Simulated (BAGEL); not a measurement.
# CH5BN− (SMILES [BH3-]N=C): HF/6-31G(d) (density fitting with qzvpp-jkfit, spherical functions)

What is the vertical ionisation energy of CH5BN− at HF/6-31G* (density fitting with qzvpp-jkfit, spherical functions)? 

Program for the calculation: BAGEL 1.2.2.

**1. The system as given**

The species is CH5BN− (8 atoms), meant as a singlet with charge -1. As SMILES, `[BH3-]N=C`. Geometry: relaxed at GFN2-xTB.

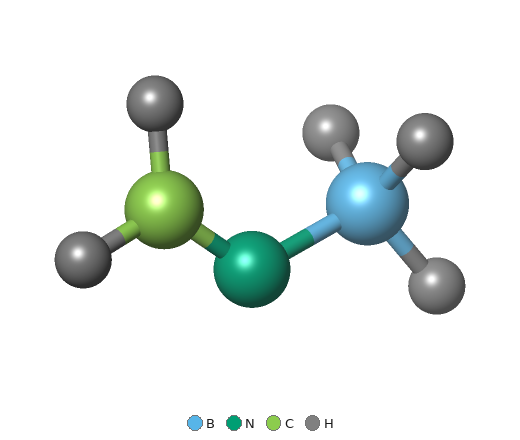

The structure, seen from a chosen angle (boron blue, nitrogen teal, carbon green, hydrogen grey).

**2. A single-point energy at HF/6-31G(d) (density fitting with qzvpp-jkfit, spherical functions)**

input.json reads:

```json
{ "bagel": [

{
  "title": "molecule",
  "basis": "6-31gs.json",
  "df_basis": "qzvpp-jkfit",
  "angstrom": "true",
  "geometry": [
    { "atom": "B", "xyz": [       0.165600,       1.032650,       0.317000 ] },
    { "atom": "N", "xyz": [       0.676790,      -0.343350,      -0.170270 ] },
    { "atom": "C", "xyz": [      -0.078150,      -1.293200,      -0.410600 ] },
    { "atom": "H", "xyz": [      -0.623460,       1.495860,      -0.501040 ] },
    { "atom": "H", "xyz": [       1.127090,       1.777360,       0.440280 ] },
    { "atom": "H", "xyz": [      -0.400090,       0.897810,       1.397340 ] },
    { "atom": "H", "xyz": [      -1.192360,      -1.302570,      -0.318090 ] },
    { "atom": "H", "xyz": [       0.324580,      -2.264550,      -0.754640 ] }
  ]
},

{
  "title": "hf",
  "charge": -1
},

{
  "title": "print",
  "file": "orbitals.molden",
  "orbitals": "true"
}

]}
```

The basis set 6-31G* is read from a file made from the Basis Set Exchange's data (not shown).

On the command line:

```bash
$ BAGEL_NUM_THREADS=1 BAGEL input.json > input.out
```

What it wrote:

```text
* using 1 threads per process

  ===============================================================
  ===============================================================

  *** Geometry ***

  { "atom" : "B", "xyz" : [      0.312939,      1.951426,      0.599043 ] },
  { "atom" : "N", "xyz" : [      1.278948,     -0.648837,     -0.321764 ] },
  { "atom" : "C", "xyz" : [     -0.147682,     -2.443794,     -0.775922 ] },
  { "atom" : "H", "xyz" : [     -1.178169,      2.826766,     -0.946828 ] },
  { "atom" : "H", "xyz" : [      2.129891,      3.358724,      0.832009 ] },
  { "atom" : "H", "xyz" : [     -0.756061,      1.696615,      2.640590 ] },
  { "atom" : "H", "xyz" : [     -2.253234,     -2.461501,     -0.601103 ] },
  { "atom" : "H", "xyz" : [      0.613367,     -4.279379,     -1.426063 ] },

  Number of auxiliary basis functions:      317

  Since a DF basis is specified, we compute 2- and 3-index integrals:
    o Being stored without compression. Storage requirement is 0.007 GB

  Number of basis functions:       52
  Number of electrons      :       23

    * METHOD: MOLECULE                             0.08

  *** RHF ***

  === Nuclear Repulsion ===
    63.9412384149

      * DIIS with orbital gradients will be used.

  === RHF iteration (6-31gs.json) ===
      0       -119.64475617          0.03203809           0.01
      1       -119.77182291          0.02259654           0.01
      2       -119.86376378          0.00307602           0.01
      3       -119.86662840          0.00105394           0.01
      4       -119.86701399          0.00037596           0.01
      5       -119.86711909          0.00013165           0.01
      6       -119.86712766          0.00003781           0.01
      7       -119.86712821          0.00000598           0.01
      8       -119.86712823          0.00000311           0.01
      9       -119.86712823          0.00000074           0.01
     10       -119.86712823          0.00000016           0.01
     11       -119.86712823          0.00000006           0.01
     12       -119.86712823          0.00000003           0.01
     13       -119.86712823          0.00000001           0.01
     14       -119.86712823          0.00000000           0.01
    * SCF iteration converged.

    * Permanent dipole moment:
           (    0.343497,     1.684642,     0.511613) a.u.

    * METHOD: HF                                   0.25

    * METHOD: PRINT                                0.01

  ===============================================================
```

Wall time 0.46 s (1 thread of Arm Neoverse V1, shared host).

**3. Doublet neutral CH5BN**

input.json reads:

```json
{ "bagel" : [

{
  "title" : "molecule",
  "basis" : "6-31gs.json",
  "df_basis" : "qzvpp-jkfit",
  "angstrom" : "true",
  "geometry" : [
    { "atom" : "B", "xyz" : [       0.165600,       1.032650,       0.317000 ] },
    { "atom" : "N", "xyz" : [       0.676790,      -0.343350,      -0.170270 ] },
    { "atom" : "C", "xyz" : [      -0.078150,      -1.293200,      -0.410600 ] },
    { "atom" : "H", "xyz" : [      -0.623460,       1.495860,      -0.501040 ] },
    { "atom" : "H", "xyz" : [       1.127090,       1.777360,       0.440280 ] },
    { "atom" : "H", "xyz" : [      -0.400090,       0.897810,       1.397340 ] },
    { "atom" : "H", "xyz" : [      -1.192360,      -1.302570,      -0.318090 ] },
    { "atom" : "H", "xyz" : [       0.324580,      -2.264550,      -0.754640 ] }
  ]
},

{
  "title" : "uhf",
  "nopen" : 1
},

{
  "title" : "print",
  "file" : "orbitals.molden",
  "orbitals" : "true"
}

]}
```

The basis set 6-31G* is read from a file made from the Basis Set Exchange's data (not shown).

On the command line:

```bash
$ BAGEL_NUM_THREADS=1 BAGEL input.json > input.out
```

What it wrote:

```text
* using 1 threads per process

  ===============================================================
  ===============================================================

  *** Geometry ***

  { "atom" : "B", "xyz" : [      0.312939,      1.951426,      0.599043 ] },
  { "atom" : "N", "xyz" : [      1.278948,     -0.648837,     -0.321764 ] },
  { "atom" : "C", "xyz" : [     -0.147682,     -2.443794,     -0.775922 ] },
  { "atom" : "H", "xyz" : [     -1.178169,      2.826766,     -0.946828 ] },
  { "atom" : "H", "xyz" : [      2.129891,      3.358724,      0.832009 ] },
  { "atom" : "H", "xyz" : [     -0.756061,      1.696615,      2.640590 ] },
  { "atom" : "H", "xyz" : [     -2.253234,     -2.461501,     -0.601103 ] },
  { "atom" : "H", "xyz" : [      0.613367,     -4.279379,     -1.426063 ] },

  Number of auxiliary basis functions:      317

  Since a DF basis is specified, we compute 2- and 3-index integrals:
    o Being stored without compression. Storage requirement is 0.007 GB

  Number of basis functions:       52
  Number of electrons      :       23

    * METHOD: MOLECULE                             0.08

  *** Open-shell HF ***

  === Nuclear Repulsion ===
    63.9412384149

      * DIIS with orbital gradients will be used.

  === UHF iteration (6-31gs.json) ===
      0       -119.63880913          0.04933529           0.02
      1       -119.73408838          0.03435814           0.02
      2       -119.76552721          0.02557732           0.02
      3       -119.79572232          0.00351129           0.02
      4       -119.79953049          0.00144346           0.02
      5       -119.80084502          0.00067298           0.02
      6       -119.80180004          0.00024771           0.02
      7       -119.80238373          0.00016518           0.02
      8       -119.80300847          0.00013759           0.02
      9       -119.80334094          0.00013516           0.02
     10       -119.80369398          0.00012869           0.02
     11       -119.80480964          0.00021852           0.02
     12       -119.80481677          0.00024569           0.02
     13       -119.80482382          0.00005783           0.02
     14       -119.80482246          0.00004281           0.02
     15       -119.80482261          0.00001124           0.02
     16       -119.80482272          0.00000918           0.02
     17       -119.80482459          0.00000499           0.02
     18       -119.80482513          0.00000184           0.02
     19       -119.80482523          0.00000062           0.02
     20       -119.80482523          0.00000023           0.02
     21       -119.80482523          0.00000005           0.02
     22       -119.80482523          0.00000003           0.02
     23       -119.80482523          0.00000001           0.02
     24       -119.80482523          0.00000001           0.02
    * SCF iteration converged.

    * S^2 (UHF) is 0.9672

    * Permanent dipole moment:
           (    0.198375,     2.157910,     0.679905) a.u.

    * METHOD: UHF                                  0.65

    * METHOD: PRINT                                0.01

  ===============================================================
```

Run time: 0.87 s. Hardware: 1 thread of Arm Neoverse V1, shared host.

**4. Summary of results**

Level: HF/6-31G* (density fitting with qzvpp-jkfit, spherical functions).

```
                                                             quantity          value
                                         singlet CH5BN−: total energy  -119.86713 Eh
                                          singlet CH5BN−: HOMO energy       -3.85 eV
                                          singlet CH5BN−: LUMO energy       10.29 eV
singlet CH5BN−: HOMO–LUMO gap (to an unbound level, set by the basis)       14.15 eV
                                  doublet neutral CH5BN: total energy  -119.80483 Eh
                                 doublet neutral CH5BN: dipole moment         5.77 D
                                          doublet neutral CH5BN: ⟨S²⟩          0.967
                  vertical detachment energy (to the doublet neutral)       1.695 eV
```

**Reading.** The vertical ionisation energy comes to 1.70 eV (164 kJ/mol). −ε(HOMO) before ionisation, 3.85 eV, is 2.16 eV above this ionisation energy. ⟨S²⟩ (doublet neutral CH5BN) is 0.97 where a pure doublet has 0.75: the reference is spin-contaminated.
